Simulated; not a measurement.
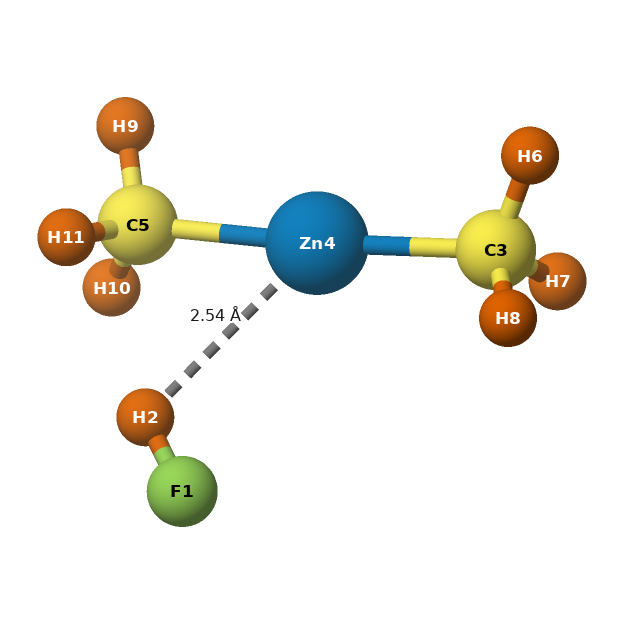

Two molecules or ions; the broken line marks their closest contact (measured against van der Waals radii). Computed geometry: PBE0-D4/def2-TZVP optimisation. No frequency run is at hand to confirm it as a minimum. Program: an electronic-structure code.

Question: Which two species are they?

Answer: HF and C2H6Zn (`F.[CH3][Zn][CH3]`).

Give the counterpoise-corrected interaction energy (kJ/mol, monomers kept as in the pair) with ωB97M-V/def2-TZVPPD; r2SCAN-D4/def2-TZVPPD; BLYP-D4/def2-TZVPPD; PBE-D4/def2-TZVPPD.

```csv
level,interaction energy (kJ/mol)
ωB97M-V/def2-TZVPPD,−16.2
r2SCAN-D4/def2-TZVPPD,−19.6
BLYP-D4/def2-TZVPPD,−11.5
PBE-D4/def2-TZVPPD,−16.6
```

Run times: 12 timed runs behind this took 2.3 to 6 s of wall time each (median 3.4 s), on one NVIDIA H100 GPU, with 2 threads (processor not recorded). Some shared GPUs; development build.
